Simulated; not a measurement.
# Al3As4H8: single-point calculation (part 1 of 2)

- system: Al3As4H8 (slab, 15 atoms in the cell)
- method: DFT PBE+D3(BJ), scalar-relativistic, plane waves, PAW, spin-polarised

It belongs to a series of runs on one base structure; here: Al vacancy. Figures and captions count atoms from 1; the log counts them from 0 in places.

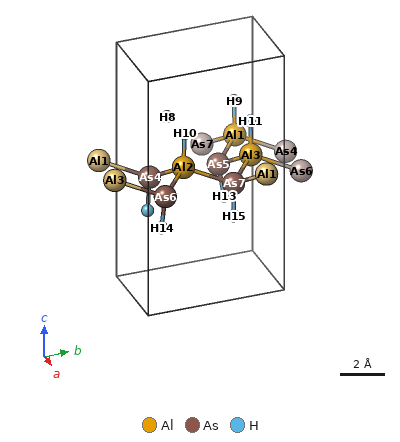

Fig. 1: The structure as given in the input (ball-and-stick view of the cell of the calculation, with the vacuum cut short, seen slightly off an axis; neighbours outside the cell are drawn fainter; atoms are numbered from 1 in the order of the input).

### Input file
```yaml
crystal:
  lattice:
    - [8.1304860314, 0.0, 0.0]
    - [-4.0652430157, 7.0412074483, 0.0]
    - [0.0, 0.0, 21.9042503617]
  atoms:
    - { symbol: Al, position: [0.1635083902, 0.8317541951, 0.5184619188] }
    - { symbol: Al, position: [0.6682411173, 0.3364129106, 0.5183724415] }
    - { symbol: Al, position: [0.6682411173, 0.8318282067, 0.5183724415] }
    - { symbol: As, position: [0.3349923328, 0.1648921303, 0.4789949214] }
    - { symbol: As, position: [0.3349923328, 0.6701002025, 0.4789949214] }
    - { symbol: As, position: [0.8300412705, 0.1650206353, 0.4789497625] }
    - { symbol: As, position: [0.8333476275, 0.6666738138, 0.479714528] }
    - { symbol: H, position: [0.1665536129, 0.3332768064, 0.5848749948], spin: 0.97 }
    - { symbol: H, position: [0.1559861732, 0.8279930866, 0.5908763688] }
    - { symbol: H, position: [0.6720092524, 0.3439144171, 0.5907895566] }
    - { symbol: H, position: [0.6720092524, 0.8280948353, 0.5907895566] }
    - { symbol: H, position: [0.3538687739, 0.1462199368, 0.4102918036] }
    - { symbol: H, position: [0.3538687739, 0.7076488372, 0.4102918036] }
    - { symbol: H, position: [0.7924075083, 0.1462037542, 0.4102514115] }
    - { symbol: H, position: [0.833265798, 0.666632899, 0.4105113868] }
basis:
  ecutwfc: 600.0
  fft_grid_basis: typed
kpoints:
  mp_grid: { grid: [9, 9, 1] }
hamiltonian:
  xc: pbe
  dispersion: d3bj
  pseudopotentials: { kind: paw }
scf:
  occupations: { method: gaussian, width: 0.05 }
output:
  forces: true
  eigenvalues: true
  populations: true
  band_densities:
    - { e_range: [-2.0, -1.0] }
    - { e_range: [-1.0, -0.5] }
    - { e_range: [-0.5, -0.25] }
    - { e_range: [-0.25, 0.0] }
    - { e_range: [0.0, 0.25] }
    - { e_range: [0.25, 0.5] }
    - { e_range: [0.5, 1.0] }
    - { e_range: [1.0, 1.5] }
  band_residual_tolerance: 1.0e-05
  write_potential: true
  elf: true
  write_density: true
  volumetric_format: npy
efield:
  axis: 3
  dipole_correction: true
  ramp_width: 0.04
magnetization:
  spin_polarized: true
checkpoint:
  read: start.run
  write: ck
  compress: false
  write_wavefunctions: false
  write_every: 100000
```

Hardware: 2 threads of Arm Neoverse V2, 24 GiB of memory available, shared host.

Command:
```bash
dft run input.yaml --threads 2 --pin off --max-ram 4423MiB --backend cpu --events-out ev --progress --plain --runs-dir out
```

### Log
```
Warning: checkpoint.read: spin seed differs: saved ecc6267f5009…, current e7a121765fb2…; the loaded state replaces the seed-built initial guess (but the starting_ns of a DFT+U solve that opens without the state's occupation matrices), so the run may converge into the producing seed's basin, or, where the symmetry group that follows from this deck's starting moments and starting_ns does not hold the saved magnetisation, lose that magnetisation at its first build. Where atoms have moved since the state was saved, this difference can also decide whether moments are moved with them. A self-consistent run of this deck without the state starts from its starting moments and, under a DFT+U term, its starting_ns
Engine: dft, aarch64-unknown-linux-gnu
Pseudopotentials: kind: paw
Pseudopotential: Al, paw, valence charge 3, recommended cutoff 420 eV (normal), Al.paw
Pseudopotential: As, paw, valence charge 15, recommended cutoff 420 eV (normal), As.paw
Pseudopotential: H, paw, valence charge 1, recommended cutoff 420 eV (normal), H.paw
Functional definition: PBE
  parameter kappa = 0.804
  parameter beta = 0.06672455060314922
  exchange = pbe_x(kappa = kappa, mu = beta*pi^2/3)
  correlation = pbe_c(beta = beta)
Crystal: 15 atoms, lattice volume = 1253.984 Å³
Basis set: ecut = 600 eV, 41811 PW (Γ), exchange–correlation on 144×144×360 points (8 copies of the dense FFT grid, shifted against one another)
Bands: 54, of which v1, the nominal top of the filled ones, is band 39 counted from 1 (38 counted from 0)
Symmetry: 2 space group operations
k-points: 25 of 81 (time reversal used)
Non-local potential: Al, projectors of the file, l = 0: 2, l = 1: 2, l = 2: 1
Non-local potential: As, projectors of the file, l = 0: 2, l = 1: 2, l = 2: 3, l = 3: 1
Non-local potential: H, projectors of the file, l = 0: 2, l = 1: 1
PAW form: soft (Blöchl's): semilocal exchange-correlation on the pseudo side does not see the compensation charge
PAW one-centre angular grid: Al, 110 points (default); XC on 64 Gauss nodes
PAW one-centre angular grid: As, 590 points (default); XC on 64 Gauss nodes
PAW one-centre angular grid: H, 110 points (default); XC on 64 Gauss nodes
Initial density: read from a saved state, or passed on in memory by an earlier SCF of this step, an earlier step, the calling program or the single point that the run made first
Stability of the state it starts from, as read at its close in the collinear treatment: not read negative (Ritz values of 1 − χ₀K, real part plus size of imaginary part, from 0.72 to 0.82, by its mixing steps under the symmetry group of the SCF that read it); its run was given moments
Starting moments: Σ|m| = 0.97 μB on 1 of 15 sites; this step starts from the density that it was given
Initial wavefunctions: pseudopotential atomic-orbital guess
Functional: x = pbe(κ = 0.804, μ = 0.2195149727645171), c = pbe(β = 0.06672455060314922)
iter 1 solved again at ethr=3.97e-7 eV; its pass at ethr=3.10e-3 eV (dr2=3.06e-4 eV) is discarded
SCF iter   1: F=—  HF=-21161.409333 eV  |F-HF|=—  |Δ(HF+E_count)|=         —  Δρ=8.24e-5 (↑8.24e-5 ↓6.74e-5)  dr2=1.22e-5  dr2_m=6.33e-5  M=1.266 μB ∫|m|=1.282 μB  β_m=1.20  ethr=3.97e-7  p=-0.412 e·Å  D=-5.94e-2 V/Å  ΔV_dip=1.30 eV  dr2_dipole=1.72e-9  V_vac-E_F(+/−)=5.95/4.64 eV  ⟨swp⟩=4.9  Hψ=20944  notcnv=0
efield: sawtooth ramp at fractional position 0.9800 (handed on by an earlier solve), width 0.0400; the density the first Hamiltonian is built on has a dipole p = -0.412 e·Å; the dipole correction subtracts the counter field D = -5.94e-2 V/Å, which shifts the + side's vacuum level by +1.30 eV against the − side's; the planar-averaged density in the ramp window peaks in size at 3.4e-7 e/Å³
preconditioner: auto → LDOS  [metal: Δε(μ)=0.036 eV  Ē_g=8.805 eV  σ=0.050 eV  W_gap=0.38  n_scr=106 (ndim 8)  ℏωp=6.4 eV  f_vac=0.733  D(μ)=3.57/eV (n_scr^D=4)]
spin=Collinear: LDOS preconditioning applied to the charge; magnetization (m = ρ↑ − ρ↓) channel mixes plain (no charge-response kernel on spin).
SCF iter   2: F=—  HF=-21161.409513 eV  |F-HF|=—  |Δ(HF+E_count)|=   1.80e-4  Δρ=5.87e-5 (↑5.87e-5 ↓4.70e-5)  dr2=5.88e-6  dr2_m=3.16e-5  M=1.240 μB ∫|m|=1.255 μB  β_m=1.20  ethr=1.58e-8  p=-0.412 e·Å  D=-5.95e-2 V/Å  ΔV_dip=1.30 eV  dr2_dipole=6.86e-9  V_vac-E_F(+/−)=5.94/4.64 eV  ⟨swp⟩=3.0  Hψ=5015  notcnv=0  κ⁻¹=1.0e0(r=1)
preconditioner: auto → Resta (q_TF=auto, 1.714 Å⁻¹)  ε∞=1.5  [insulator: Δε(μ)=0.051 eV  Ē_g=8.805 eV  σ=0.050 eV  W_gap=0.52  n_scr=106 (ndim 8)  ℏωp=6.4 eV  f_vac=0.733  D(μ)=3.66/eV (n_scr^D=4)  ε∞_Penn≈1.5  vacuum switching on, ρ_ref=5.6e-3 e/Å³]
spin=Collinear: Resta preconditioning applied to the charge; magnetization (m = ρ↑ − ρ↓) channel mixes plain (no charge-response kernel on spin).
density mixer auto → broyden: gapped, with many states about μ (density of states about μ 0.42 of a free-electron gas's, 106 screened modes)
SCF iter   3: F=—  HF=-21161.409756 eV  |F-HF|=—  |Δ(HF+E_count)|=   2.44e-4  Δρ=3.01e-5 (↑3.01e-5 ↓2.63e-5)  dr2=1.45e-6  dr2_m=8.99e-6  M=1.189 μB ∫|m|=1.201 μB  β_m=1.20  ethr=7.63e-9  p=-0.412 e·Å  D=-5.94e-2 V/Å  ΔV_dip=1.30 eV  dr2_dipole=2.68e-10  V_vac-E_F(+/−)=5.94/4.64 eV  ⟨swp⟩=3.0  Hψ=5572  notcnv=0  κ⁻¹=1.4e-1(r=2)
SCF iter   4: F=—  HF=-21161.409821 eV  |F-HF|=—  |Δ(HF+E_count)|=   6.52e-5  Δρ=1.47e-5 (↑1.45e-5 ↓1.47e-5)  dr2=1.20e-6  dr2_m=2.27e-6  M=1.149 μB ∫|m|=1.160 μB  β_m=1.20  ethr=1.88e-9  p=-0.412 e·Å  D=-5.94e-2 V/Å  ΔV_dip=1.30 eV  dr2_dipole=8.91e-11  V_vac-E_F(+/−)=5.94/4.64 eV  ⟨swp⟩=4.1  Hψ=6015  notcnv=0  κ⁻¹=2.2e-2(r=3)
SCF iter   5: F=—  HF=-21161.409818 eV  |F-HF|=—  |Δ(HF+E_count)|=   3.50e-6  Δρ=5.47e-6 (↑4.06e-6 ↓5.47e-6)  dr2=7.34e-7  dr2_m=1.61e-7  M=1.117 μB ∫|m|=1.128 μB  β_m=1.20  ethr=1.56e-9  p=-0.412 e·Å  D=-5.94e-2 V/Å  ΔV_dip=1.30 eV  dr2_dipole=4.00e-9  V_vac-E_F(+/−)=5.95/4.64 eV  ⟨swp⟩=3.4  Hψ=5597  notcnv=0  κ⁻¹=8.9e-3(r=4)
SCF iter   6: F=—  HF=-21161.409811 eV  |F-HF|=—  |Δ(HF+E_count)|=   7.30e-6  Δρ=1.28e-6 (↑1.23e-6 ↓1.28e-6)  dr2=1.30e-7  dr2_m=3.55e-9  M=1.112 μB ∫|m|=1.123 μB  β_m=1.20  ethr=9.53e-10  p=-0.412 e·Å  D=-5.94e-2 V/Å  ΔV_dip=1.30 eV  dr2_dipole=8.05e-10  V_vac-E_F(+/−)=5.95/4.64 eV  ⟨swp⟩=3.0  Hψ=4789  notcnv=0  κ⁻¹=5.1e-3(r=5)
SCF iter   7: F=—  HF=-21161.409810 eV  |F-HF|=—  |Δ(HF+E_count)|=   1.87e-7  Δρ=7.31e-7 (↑6.10e-7 ↓7.31e-7)  dr2=2.53e-8  dr2_m=1.36e-9  M=1.116 μB ∫|m|=1.127 μB  β_m=1.20  ethr=1.30e-10  p=-0.412 e·Å  D=-5.94e-2 V/Å  ΔV_dip=1.30 eV  dr2_dipole=6.14e-11  V_vac-E_F(+/−)=5.94/4.64 eV  ⟨swp⟩=26.5  Hψ=26278  notcnv=0  κ⁻¹=8.4e-4(r=6)
SCF iter   8: F=—  HF=-21161.409810 eV  |F-HF|=—  |Δ(HF+E_count)|=   3.49e-8  Δρ=5.90e-7 (↑4.74e-7 ↓5.90e-7)  dr2=7.79e-9  dr2_m=1.76e-9  M=1.117 μB ∫|m|=1.129 μB  β_m=1.20  ethr=3.29e-11  p=-0.412 e·Å  D=-5.94e-2 V/Å  ΔV_dip=1.30 eV  dr2_dipole=4.68e-11  V_vac-E_F(+/−)=5.94/4.64 eV  ⟨swp⟩=20.9  Hψ=20918  notcnv=0  κ⁻¹=2.8e-4(r=7)
SCF iter   9: F=-21161.409811 eV  HF=-21161.409811 eV  |F-HF|=6.14e-9  |Δ(HF+E_count)|=   7.95e-8  Δρ=3.80e-7 (↑3.26e-7 ↓3.80e-7)  dr2=1.57e-9  dr2_m=1.07e-9  M=1.118 μB ∫|m|=1.130 μB  ethr=1.01e-11  p=-0.412 e·Å  D=-5.94e-2 V/Å  ΔV_dip=1.30 eV  dr2_dipole=9.29e-12  V_vac-E_F(+/−)=5.94/4.64 eV  ⟨swp⟩=18.3  Hψ=20101  notcnv=0
SCF 1 converged in 9 iterations: F = -21161.409811 eV  dr2 = 1.57e-9
  greatest PAW one-centre occupation: 0.999 electrons in one spin orbital (limit 2), on the As atom at site 4 (counted from 0), in its partial waves of l = 2
```

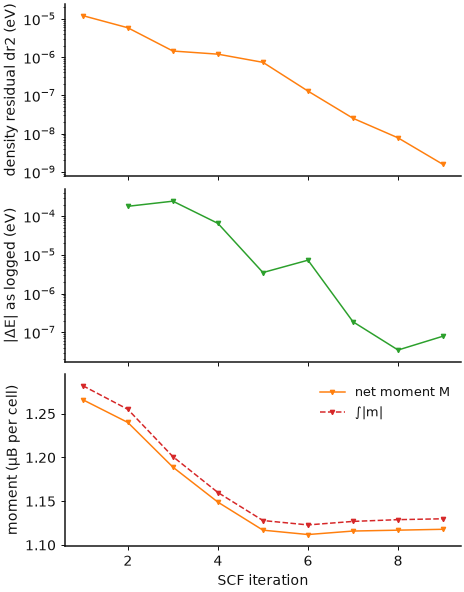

Fig. 2: Convergence of the self-consistent field: density residual dr2, size of the energy change and magnetic moment against the SCF iteration. The residual falls at every step. The net moment goes from 1.3 to 1.1 μB per cell.

```
WARN: The output density's exchange-correlation potential varies sharply where the density is thin. Do not read a vacuum level from v_tot or v_xc, or from such a field of the output density. On a cell that repeats whose density bears no net charge and no dipole along the vacuum's axis use v_es (v_loc + v_h of the components); under efield.dipole_correction with no amplitude use v_es + v_field, which holds any external_charges[].barrier, or the levels of the report's work_function block, which leave it out; under a non-zero efield.amplitude the vacuum is tilted and has no level; on a cell that repeats and bears such a dipole with no correction it is tilted too, and efield.dipole_correction with no amplitude gives each side of its ramp a level where efield: is served; in a cell that repeats whose density bears a net charge (total_charge, or a fill off its count) it is curved and has none; of a slab under crystal.periodic whose density bears no net charge use v_es, which has a level on each side, short of where the two are joined; of another it falls or rises all the way out and has none; of a slab beside external_charges read slab_vacuum_level instead, which it has where they leave it neutral. The grid or the basis barely resolves most such structure, and the values can differ between equally converged runs; as a rule a tighter scf.convergence.dr2_threshold does not remove it. Where the density itself ripples (under the LDA too) a higher basis.ecutwfc lessens it. The files hold the spikes' plane waves up to the density's cutoff. Files: v_tot_of_output_density and the like, and their columns of v_z.tsv (output.write_potential); v_xc_of_output_density and the like, and their columns of v_comp_z.tsv (output.write_potential_components). Measured: with its Gaussian average of σ = 0.25 Å subtracted twice, the exchange-correlation potential is over 0.1 eV at 2322 of the grid points where the equally averaged density (valence and model cores) is under 1e-3 e/Å³, and 0.604 eV at the most among them, at an averaged density of 9.8e-4 e/Å³. The input density's (outcome.potential() and, of a run that writes arrays, v_tot and v_xc) is over 0.1 eV, so measured, at 2319 points of its own thin density, 0.604 eV at the most. See output.write_potential in the manual, Limitations
this state was not tested for a lower state beside it, because the mixer in use, unlike msr1, does not test its closes by its own steps (another_mixer; see scf.mixing.algorithm and scf.lower_state_search)
SCF converged after 9 iterations
the last check of whether an eigenvalue changes by more than its tolerance under the output density was not made (no_room)
Magnetization: 1.1185 μB (39.0592 up, 37.9408 down)
Absolute magnetization: 1.1282 μB (∫|ρ↑−ρ↓|, with the PAW one-centre terms)
Spin contamination: 0.0131 ħ² per cell (⟨S²⟩ above its minimum at these occupations)
```

Timing: the run behind this (15 atoms in its input) took 10 min of wall time on 2 threads of Arm Neoverse V2. The machine was shared, so the time is rough. The program was a development build.
